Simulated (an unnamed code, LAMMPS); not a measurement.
# Molecular dynamics of glassy 77SiO2-6SrO-3MgO-10CaO-3Fe2O3 (mol %) (89 atoms), part 3 of 3

Aim: follow glassy 77SiO2-6SrO-3MgO-10CaO-3Fe2O3 (mol %) (89 atoms) for a short time with forces from DFT, then look at structure and electrons in the last frame.

unnamed code; Kohn-Sham DFT, PBE, PAW (set soft_2), plane waves.

The cell: 24 Si, 2 Sr, 1 Mg, 3 Ca, 2 Fe and 57 O. The quench rate of 100 K/ps far exceeds what a furnace or splat quench reaches. The network of bonds at the start is that of the classical potential that made the cell. Without a Hubbard term or exact exchange, open shells on Fe are likely too delocalised. Sampling is at Γ alone, for a cell whose shortest periodic width is 11 Å.

So far, density (g/cm³): step 5 (structure statistics late in the run) 2.88.

## Step 6: Single point at the last frame

The last frame is solved again with fuller output, to read the electronic structure of a thermally displaced geometry.

Contents of input.yaml:

```yaml
crystal:
  lattice:
    - [10.5227, 0.0, 0.0]
    - [0.0, 10.5227, 0.0]
    - [0.0, 0.0, 10.5227]
  atoms:
    - { symbol: Si, position: [0.72574, 0.56935, 0.64839] }
    - { symbol: Si, position: [0.94985, 0.94001, 0.24372] }
    - { symbol: Si, position: [0.20443, 0.89398, 0.90216] }
    - { symbol: Si, position: [0.32122, 0.87985, 0.61831] }
    - { symbol: Si, position: [0.84872, 0.15428, 0.12776] }
    - { symbol: Si, position: [0.30923, 0.47992, 0.78432] }
    - { symbol: Si, position: [0.49081, 0.67435, 0.72185] }
    - { symbol: Si, position: [0.07089, 0.74787, 0.56794] }
    - { symbol: Si, position: [0.20903, 0.26698, 0.1383] }
    - { symbol: Si, position: [0.44968, 0.11768, 0.49875] }
    - { symbol: Si, position: [0.91759, 0.93453, 0.94263] }
    - { symbol: Si, position: [0.59803, 0.65094, 0.004] }
    - { symbol: Si, position: [0.82899, 0.85373, 0.68252] }
    - { symbol: Si, position: [0.57918, 0.44025, 0.2055] }
    - { symbol: Si, position: [0.76774, 0.3946, 0.41315] }
    - { symbol: Si, position: [0.56384, 0.14305, 0.21918] }
    - { symbol: Si, position: [0.0589, 0.64212, 0.30065] }
    - { symbol: Si, position: [0.97153, 0.36372, 9.0e-05] }
    - { symbol: Si, position: [0.89981, 0.67197, 0.04868] }
    - { symbol: Si, position: [0.28641, 0.36844, 0.52344] }
    - { symbol: Si, position: [0.0457, 0.36636, 0.37033] }
    - { symbol: Si, position: [0.7517, 0.31078, 0.80507] }
    - { symbol: Si, position: [0.42953, 0.03476, 0.98476] }
    - { symbol: Si, position: [0.35433, 0.59841, 0.35819] }
    - { symbol: Sr, position: [0.6449, 0.78197, 0.4116] }
    - { symbol: Sr, position: [0.18987, 0.17823, 0.79241] }
    - { symbol: Mg, position: [0.07694, 0.6361, 0.82628] }
    - { symbol: Ca, position: [0.29984, 0.92893, 0.24892] }
    - { symbol: Ca, position: [0.78613, 0.12855, 0.47791] }
    - { symbol: Ca, position: [0.3073, 0.5799, 0.04581] }
    - { symbol: Fe, position: [0.46968, 0.31576, 0.97481], spin: -5.0 }
    - { symbol: Fe, position: [0.64675, 0.06027, 0.75981], spin: 5.0 }
    - { symbol: O, position: [0.94715, 0.76002, 0.93228] }
    - { symbol: O, position: [0.97707, 0.67901, 0.18069] }
    - { symbol: O, position: [0.06961, 0.97274, 0.90801] }
    - { symbol: O, position: [0.42205, 0.73952, 0.36069] }
    - { symbol: O, position: [0.44829, 0.80805, 0.65434] }
    - { symbol: O, position: [0.30855, 0.50767, 0.47361] }
    - { symbol: O, position: [0.99681, 0.51012, 0.35906] }
    - { symbol: O, position: [0.50199, 0.05003, 0.11849] }
    - { symbol: O, position: [0.25911, 0.92816, 0.75667] }
    - { symbol: O, position: [0.81341, 0.91967, 0.82666] }
    - { symbol: O, position: [0.20651, 0.74957, 0.92118] }
    - { symbol: O, position: [0.43471, 0.45067, 0.86637] }
    - { symbol: O, position: [0.28232, 0.36322, 0.67882] }
    - { symbol: O, position: [0.66759, 0.30731, 0.45871] }
    - { symbol: O, position: [0.908, 0.29928, 0.40088] }
    - { symbol: O, position: [0.89865, 0.90241, 0.10277] }
    - { symbol: O, position: [0.34418, 0.00046, 0.52379] }
    - { symbol: O, position: [0.74625, 0.67725, 0.05883] }
    - { symbol: O, position: [0.53519, 0.1333, 0.62212] }
    - { symbol: O, position: [0.09863, 0.89549, 0.2727] }
    - { symbol: O, position: [0.52291, 0.99514, 0.86907] }
    - { symbol: O, position: [0.58047, 0.60438, 0.61668] }
    - { symbol: O, position: [0.47982, 0.7121, 0.06564] }
    - { symbol: O, position: [0.87809, 0.30257, 0.10525] }
    - { symbol: O, position: [0.57553, 0.65967, 0.85035] }
    - { symbol: O, position: [0.26925, 0.13825, 0.18006] }
    - { symbol: O, position: [0.2138, 0.62667, 0.27607] }
    - { symbol: O, position: [0.71829, 0.93862, 0.6035] }
    - { symbol: O, position: [0.58985, 0.49882, 0.0611] }
    - { symbol: O, position: [0.86956, 0.08402, 0.99084] }
    - { symbol: O, position: [0.12794, 0.33518, 0.24421] }
    - { symbol: O, position: [0.29152, 0.94965, 0.01507] }
    - { symbol: O, position: [0.54003, 0.29284, 0.19672] }
    - { symbol: O, position: [0.32686, 0.35885, 0.07673] }
    - { symbol: O, position: [0.36382, 0.2494, 0.4694] }
    - { symbol: O, position: [0.06952, 0.61877, 0.64504] }
    - { symbol: O, position: [0.78408, 0.7063, 0.67519] }
    - { symbol: O, position: [0.79025, 0.52006, 0.51451] }
    - { symbol: O, position: [0.10471, 0.28215, 0.00904] }
    - { symbol: O, position: [0.13426, 0.33835, 0.49465] }
    - { symbol: O, position: [0.20725, 0.80712, 0.56036] }
    - { symbol: O, position: [0.722, 0.44759, 0.74645] }
    - { symbol: O, position: [0.64372, 0.25482, 0.90375] }
    - { symbol: O, position: [0.35272, 0.61239, 0.71614] }
    - { symbol: O, position: [0.46327, 0.51145, 0.28425] }
    - { symbol: O, position: [0.97696, 0.5246, 0.01555] }
    - { symbol: O, position: [0.19133, 0.50198, 0.87274] }
    - { symbol: O, position: [0.7049, 0.46784, 0.28595] }
    - { symbol: O, position: [0.77163, 0.18295, 0.70767] }
    - { symbol: O, position: [0.89376, 0.33436, 0.87046] }
    - { symbol: O, position: [0.37397, 0.16944, 0.92533] }
    - { symbol: O, position: [0.71671, 0.12496, 0.20371] }
    - { symbol: O, position: [0.0153, 0.73406, 0.42348] }
    - { symbol: O, position: [0.97839, 0.86192, 0.64375] }
    - { symbol: O, position: [0.82411, 0.91946, 0.3556] }
    - { symbol: O, position: [0.9588, 0.1024, 0.22444] }
    - { symbol: O, position: [0.5251, 0.08024, 0.35779] }
magnetization:
  spin_polarized: true
kpoints:
  mp_grid: { grid: [1, 1, 1] }
hamiltonian:
  xc: pbe
scf:
  occupations: { method: fermi_dirac, width: 0.025 }
  lower_state_search: "off"
output:
  forces: true
  stress: true
  populations: true
  dos:
    method: { smearing: { sigma: 0.1 } }
    de: 0.1
    projected: { site_lists: { Ca: [Ca], Fe: [Fe], Mg: [Mg], O: [O], Si: [Si] } }
  eigenvalues: true
  write_density: true
  write_potential: true
  volumetric_format: npy
  elf: true
```

Command:

```console
> dft run input.yaml --threads 4 --pin off --max-ram 8192MiB --backend cpu --events-out ev --progress --plain --runs-dir out
```

Numbers of over 12 decimals in the logs are rounded to 6 here.

The log of the run:

```text
[...]
Crystal: 89 atoms, lattice volume = 1165.149 Å³
Basis set: ecut = 420 eV, 22887 PW (Γ), exchange–correlation on 144×144×144 points (8 copies of the dense FFT grid, shifted against one another)
Bands: 359, of which v1, the nominal top of the filled ones, is band 265 counted from 1 (264 counted from 0)
Symmetry: 1 space group operations
[...]
k-points: 1
[...]
Starting moments: Σ|m| = 10 μB on 2 of 89 sites
[...]
SCF iter   1: F=—  HF=-71194.472831 eV  |F-HF|=—  |Δ(HF+E_count)|=         —  Δρ=1.28e-1 (↑1.28e-1 ↓1.28e-1)  dr2=8.06e2  dr2_m=6.39e1  M=-0.038 μB ∫|m|=0.848 μB  β_m=0.30  ethr=3.10e-3  ⟨swp⟩=7.5  Hψ=3417  notcnv=0  defer=146
[...]
SCF iter  24: F=-71112.087161 eV  HF=-71112.087162 eV  |F-HF|=3.68e-8  |Δ(HF+E_count)|=   1.89e-8  Δρ=1.30e-6 (↑1.30e-6 ↓1.25e-6)  dr2=5.11e-8  dr2_m=2.69e-9  M=-0.000 μB ∫|m|=9.869 μB  ethr=1.89e-11  ⟨swp⟩=21.0  Hψ=7113  notcnv=0
SCF 1 converged in 24 iterations: F = -71112.087161 eV  dr2 = 5.11e-8
[...]
SCF converged after 24 iterations
Magnetization: -0.0000 μB (265.0000 up, 265.0000 down)
Absolute magnetization: 9.8718 μB (∫|ρ↑−ρ↓|, with the PAW one-centre terms)
[...]
Per-site moments (μB) at R_I (Å): [(2.309730960725974e-5, 0.656526), (9.857748240941581e-5, 0.671072), (2.1780450111390968e-5, 0.632306), (6.198872295493335e-6, 0.638484), (1.399306089419673e-6, 0.663407), [...]
Free energy (F): -71112.087161 eV
[...]
Internal energy: -71112.087154 eV  (E = F + TS)
E sigma→0 (E₀):  -71112.087158 eV
Entropy (-TS):   -0.000008 eV (-0.000 meV/atom)
Fermi energy:    5.604411 eV
[...]
--- Forces (eV/Å), atoms counted from 1 ---
  atom   1  Si     0.91553054    -2.93458062    -1.10607105
  atom   2  Si     0.07161256     0.68500231     2.49154340
  atom   3  Si    -0.42106909    -0.02824761    -1.07925105
  atom   4  Si    -0.30196367     1.71688461     1.96504493
  atom   5  Si     1.30753517    -1.50244539    -0.73004207
  atom   6  Si     0.55650833     0.06134390    -0.75335041
  atom   7  Si     0.02614058     0.00533160    -0.28753142
  atom   8  Si    -3.18445473    -0.65879910    -0.33085899
  atom   9  Si     1.67202059    -0.25456577    -2.45618329
  atom  10  Si    -0.00595618     0.96763149    -0.08652265
  atom  11  Si     0.49042745     0.55105819     3.60344146
  atom  12  Si     0.99591770    -1.06946421     0.93143219
  atom  13  Si    -0.96088900     1.40415508    -0.31318261
  atom  14  Si    -0.80882784     1.86841293     0.67424885
[...]
atom  88  O     -0.18884691    -0.66192035     0.68514919
  atom  89  O     -0.85803913     0.20869998     1.30668056
  max |Σ_I F_I| component: 6.30e-5 eV/Å
--- Stress (GPa, compression-positive) ---
        0.356209       2.221390       1.241771
        2.221386       3.321378      -0.208497
        1.241773      -0.208496       1.764082
  P = ⅓ Tr σ = 1.8139 GPa (18.139 kbar)
--- Band table (eV) ---
[...]
--- Löwdin populations: 89 sites ---
  site symbol       q [e]    m [muB]
     0     Si      2.2495     0.0001
     1     Si      2.4012     0.0002
     2     Si      2.3330     0.0001
[...]
88      O      6.8138     0.0018
  spilling = 0.012687 (of n_electrons = 530.000000)
```

Run time: 52 s. Hardware: 4 threads of Arm Neoverse V2, shared host; peak memory 2.5 GiB.

Numbers from this run:

```
free energy                                      : -71112.0872 eV
free energy per atom                             : -799.0122 eV/atom
SCF cycles                                       : 24
pressure                                         : 1.814 GPa
r.m.s. force component                           : 1.089 eV/Å
longest force                                    : 5.573 eV/Å
Fermi energy                                     : 5.604 eV
gap (highest filled to lowest empty level) : 0.5841 eV
absolute moment                                  : 9.872 μB
spilling of the projection                       : 0.01269
```

Length of the force by element:

```
element  coordination  atoms  mean length of the force (eV/Å)  spread  least   most
     Ca           all      3                            0.970   0.321  0.579   1.37
     Fe           all      2                             1.04  0.0386  0.999   1.08
     Mg           all      1                            0.927       0  0.927  0.927
      O           all     57                             1.43   0.821  0.173   5.52
     Si           all     24                             2.27    1.14  0.289   5.57
     Sr           all      2                            0.811   0.047  0.764  0.858
```

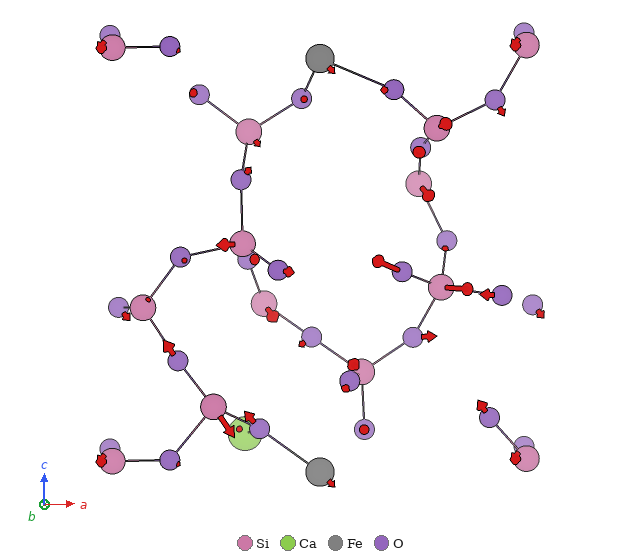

Forces as arrows; the longest in the cell is 5.57 eV/Å. Drawn is a slice 4 Å thick, seen along the normal of the ac plane. Bonds to atoms that aren't drawn are left out.

Löwdin charges by element (they lack the spilled electrons, 0.076 e an atom on average):

```
element  coordination  atoms  mean charge (e)  spread  least    most
     Ca           all      3             1.77  0.0027   1.77    1.78
     Fe           all      2             1.52  0.0203   1.50    1.54
     Mg           all      1             1.64       0   1.64    1.64
      O           all     57           -0.840  0.0722  -1.03  -0.764
     Si           all     24             1.71  0.0471   1.60    1.78
     Sr           all      2             1.83  0.0079   1.82    1.84
```

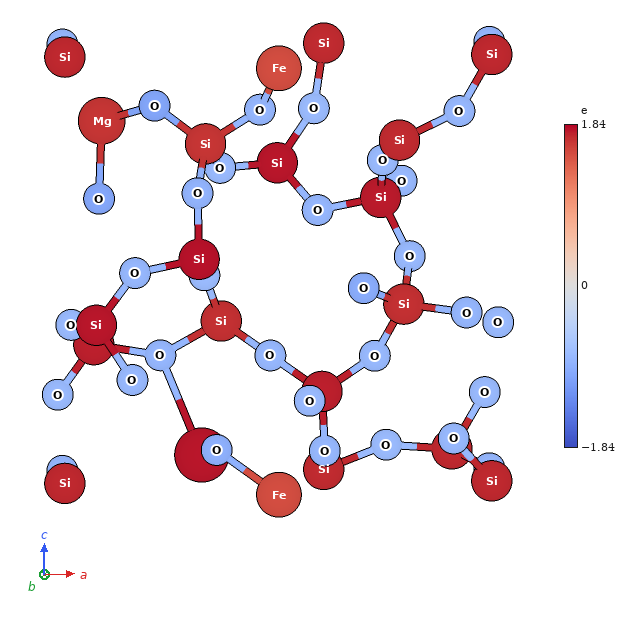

Atoms coloured by Löwdin charge. Drawn is a slice 4 Å thick, seen along the normal of the ac plane. Bonds to atoms that aren't drawn are left out.

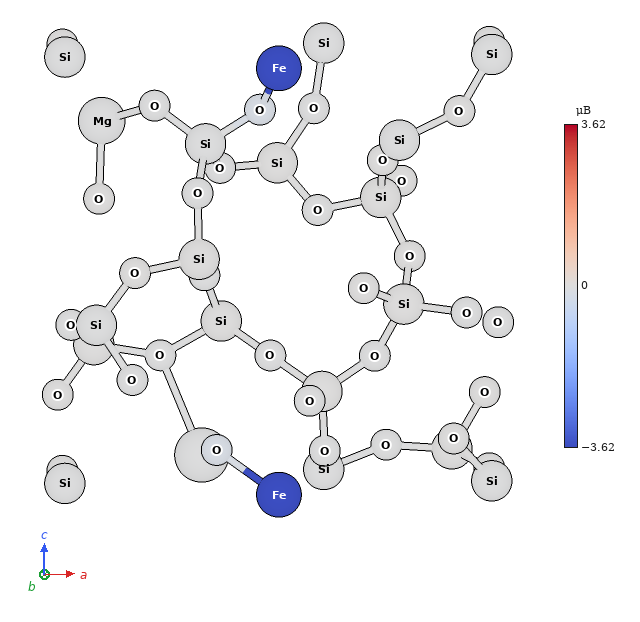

Atoms coloured by their magnetic moment. Drawn is a slice 4 Å thick, seen along the normal of the ac plane. Bonds to atoms that aren't drawn are left out.

Magnetic moments by element:

```
element  coordination  atoms  mean moment (μB)  spread    least     most
     Ca           all      3           -5.0e-4  6.0e-4  -0.0014   1.0e-4
     Fe           all      2            0.0198    3.60    -3.58     3.62
     Mg           all      1           -1.0e-4       0  -1.0e-4  -1.0e-4
      O           all     57           -5.0e-4  0.0491   -0.169    0.151
     Si           all     24            1.0e-4  0.0013  -0.0032   0.0048
     Sr           all      2           -8.0e-4  0.0015  -0.0023   8.0e-4
```

Density of states as counts of states in windows of 1 eV (from the Fermi level), total and the larger projections:

```
from (eV)  to (eV)  total up  total down   O p  Si p  Fe d
      -14      -12       0.0         0.0   0.0   0.0   0.0
      -12      -11       2.0         2.0   2.6   0.2   0.0
      -11      -10       5.3         5.3   7.1   0.6   0.0
      -10       -9       6.4         6.3   8.8   1.2   0.0
       -9       -8       8.4         8.4  12.2   2.4   0.0
       -8       -7      13.7        14.1  20.9   5.0   0.4
       -7       -6      11.9        12.2  18.0   3.1   1.2
       -6       -5      23.8        23.7  38.0   3.7   2.3
       -5       -4      31.3        28.8  51.5   2.6   2.7
       -4       -3      28.2        30.4  52.5   1.6   1.9
       -3       -2      25.8        25.0  46.6   1.0   1.5
       -2       -1      14.4        14.3  26.1   0.6   1.2
       -1        0       4.9         5.2   9.1   0.2   0.5
        0        1       3.0         3.7   1.1   0.1   5.4
        1        2       1.3         1.3   0.6   0.0   1.8
        2        3       1.7         1.0   0.2   0.1   0.4
        3        4       1.0         1.0   0.1   0.2   0.0
        4        5      11.1        11.2   1.6   3.7   0.0
```

Between -26 and -14 eV lie 144 more states.

The stored curve holds about 496 of the 530 electrons; the rest, give or take the few that broadening carries across the Fermi level, lie in deeper levels below its range.

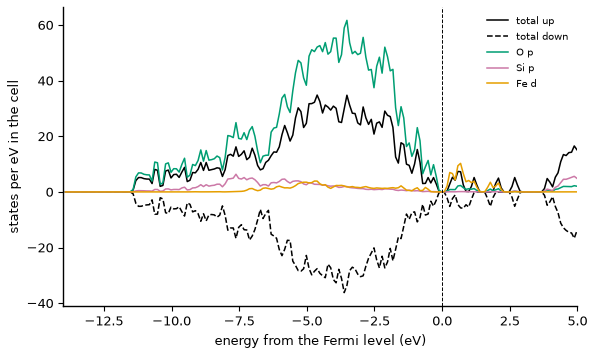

Total and projected density of states, with the broadening of the input. Down spins are drawn downwards.

Not all projections were asked for or kept, so they needn't add up to the total.

The levels nearest the highest filled one (over half full), pooled over k-points and spins:

```
level less the highest filled one (eV)  occupation
                                -0.523           1
                                -0.304           1
                                -0.240           1
                                -0.237           1
                                -0.002           1
                                     0           1
                                 0.584           0
                                 0.665           0
                                 0.876           0
                                 0.924           0
                                 0.985           0
                                  1.09           0
```

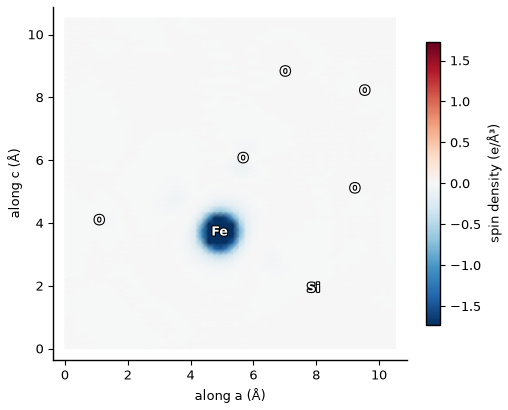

Spin density in the ac plane at fractional y = 0.299, with atoms of Si and Fe and O within 0.2 Å of it. The map starts off the cell's origin, so that atoms lie inside it.

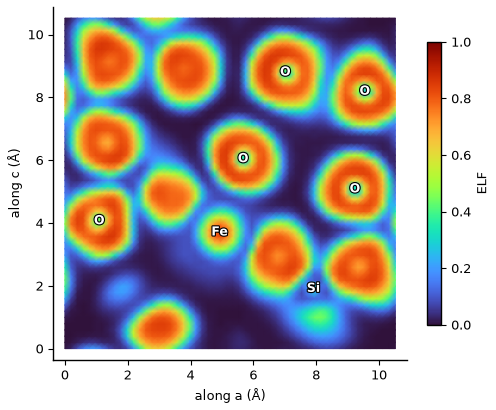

ELF in the ac plane at fractional y = 0.299, with atoms of Si and Fe and O within 0.2 Å of it. It is the smooth field of the valence electrons, not physical close to the nuclei. The map starts off the cell's origin, so that atoms lie inside it.

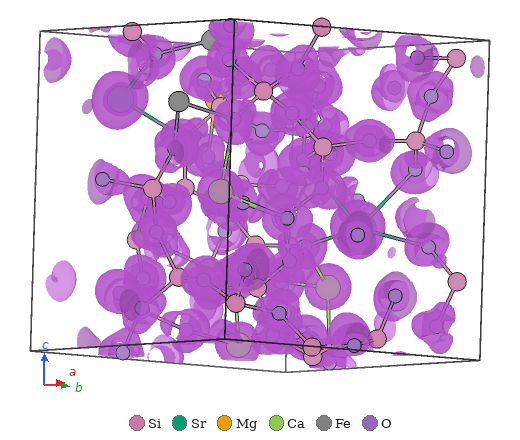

Surface of ELF = 0.81. Bonds to atoms that aren't drawn are left out.

Mean Löwdin charges: Ca +1.77, Fe +1.52, Mg +1.64, O -0.84, Si +1.71, Sr +1.83 e (they miss 1.3 % of the electrons, so they add up to more than the cell's charge). The cell holds a total moment of -1.1e-5 μB, from site moments of up to 3.6 μB that point both ways; no search proves this magnetic order the lowest. The largest share in the top eV of filled states is O p (92 % of the projected weight), and in the lowest eV of empty states Fe d (80 % of the projected weight).

The surroundings of Si15, which bears the longest force, nearest first, numbered as they follow in the input and with coordinates relative to it.

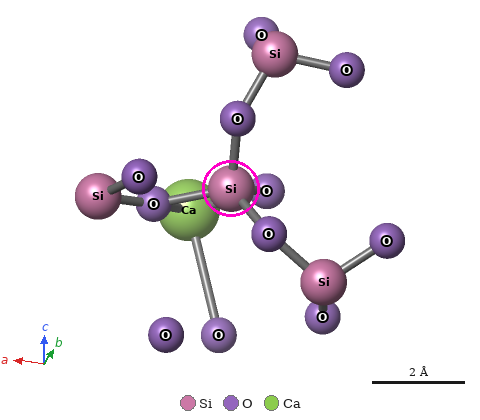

The atoms of the table, within 3.7 Å (arrows a, b, c point along x, y, z); some may hide others; the central atom is ringed.

```
atom      x      y      z  distance (Å)  Löwdin charge (e)  moment (μB)     Fx     Fy  Fz (eV/Å)
Si15   0.00   0.00   0.00          0.00               1.67         0.00   3.24   4.49      -0.63
 O46  -1.05  -0.92   0.48          1.48              -0.94         0.00  -3.10  -4.27       1.61
 O80  -0.66   0.77  -1.34          1.68              -0.79         0.00   1.80   0.20       0.07
 O70   0.24   1.32   1.07          1.71              -0.79         0.00  -0.13  -0.43      -0.43
 O47   1.48  -1.00  -0.13          1.79              -0.83         0.00  -1.62   0.82       0.02
 O39   2.41   1.22  -0.57          2.76              -0.78         0.00   0.76   0.38      -0.90
Ca29   0.19  -2.80   0.68          2.89               1.77         0.00  -0.34  -1.31       0.19
Si21   2.92  -0.30  -0.45          2.97               1.77         0.00   0.17  -0.22       0.30
Si14  -1.98   0.48  -2.19          2.99               1.74         0.00  -0.81   1.87       0.67
 Si1  -0.44   1.84   2.48          3.12               1.75         0.00   0.92  -2.93      -1.11
 O65  -2.40  -1.07  -2.28          3.47              -0.78        -0.02  -0.42  -0.73      -0.59
 O56   1.16  -0.97  -3.24          3.58              -0.80         0.00  -0.79   1.07       1.22
 O74  -0.48   0.56   3.51          3.58              -0.78         0.00  -0.06   1.84      -0.74
 O84  -0.54  -2.84  -2.20          3.63              -0.79         0.00  -0.55   0.49       0.22
 O54  -1.97   2.21   2.14          3.65              -0.82         0.00  -1.10   0.30      -0.97
 O77  -3.20   1.23  -1.36          3.69              -0.81         0.00  -0.73  -0.16      -0.51
```

## Step 7: Outcome

```yaml
mean_temperature_second_half: 470.5 K
temperature_swing_second_half: 38.17 K
slope_of_the_conserved_energy_against_time_by_least_squares: 0.192 meV/atom/ps
free_energy_per_atom: -799.0122 eV/atom
pressure: 1.814 GPa
r_m_s_force_component: 1.089 eV/Å
spacing_of_highest_filled_and_lowest_empty_level: 0.5841 eV
wall_time_of_the_3_dft_runs: 21 min
```

What this shows: Over the second half of 60 fs the temperature averages 471 K, rising from about 412 to 486 K (means over the first and last quarter of that half). The conserved energy stays within 0.075 meV/atom, peak to peak. The mean temperature of 471 K lies well off the 600 K of the input, so the thermostat hasn't yet brought the run to equilibrium. The run spans 0.06 ps, too short for its means to be equilibrium values. The highest filled and lowest empty levels differ by 0.584 eV (at Γ alone); a semilocal functional tends to put such gaps too low. In a disordered cell it changes from sample to sample, and tail or defect levels can set it. The cell holds a total moment of -1.1e-5 μB, from site moments of up to 3.6 μB that point both ways; no search proves this magnetic order the lowest.

What to keep in mind: In the spin-polarised runs the search for a state of lower energy was switched off. The run was spin polarised, started with 1 moments up and 1 down in a pattern of our own, ending at 0.0 μB in the cell; that starting order needn't be the real material's, and it bears on forces, charges and levels. With open d shells in the cell, the gap can be one between d levels of these ions, not the gap of the host. The pressure of 1.8 GPa is that of one thermal frame at a volume set beforehand, without the kinetic term.

[Logs are printed without paths, hosts, clocks, repeated set-up lines and the standing remarks that a program may print on its own settings, such as how far it seeks lower states.]

[Hosts, paths, dates, database ids (printed as entryN), source tags and the programs' standing remarks are cut or masked in the printed files.]
